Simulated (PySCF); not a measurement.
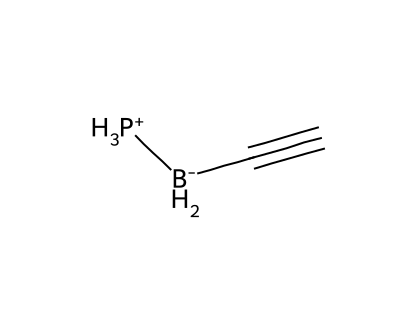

The geometry was computed by an optimisation with GFN2-xTB. No frequency run is at hand to confirm it as a minimum. Method: CAM-B3LYP/def2-SVPD, gas phase (PySCF 2.14.0). Excitations: vertical, linear response.

What is the HOMO energy (Kohn–Sham orbital)?

Answer. −8.55 eV.

What is the lowest vertical singlet excitation?

Answer. 5.93 eV.

What is the mean static polarisability?

Answer. 65.3 bohr³.

Give the brightest of the 8 lowest singlets at this level.

Answer. 6.38 eV.

The geometry is semi-empirical. Around B, P such bond lengths and angles can be off by a tenth of an ångström or more and by several degrees, and values that hang on the shape move with them.

Time and hardware: the TDDFT CAM-B3LYP/def2-SVPD run behind this (10 atoms in its input) needed 9.6 s of wall time on one thread (processor not recorded).
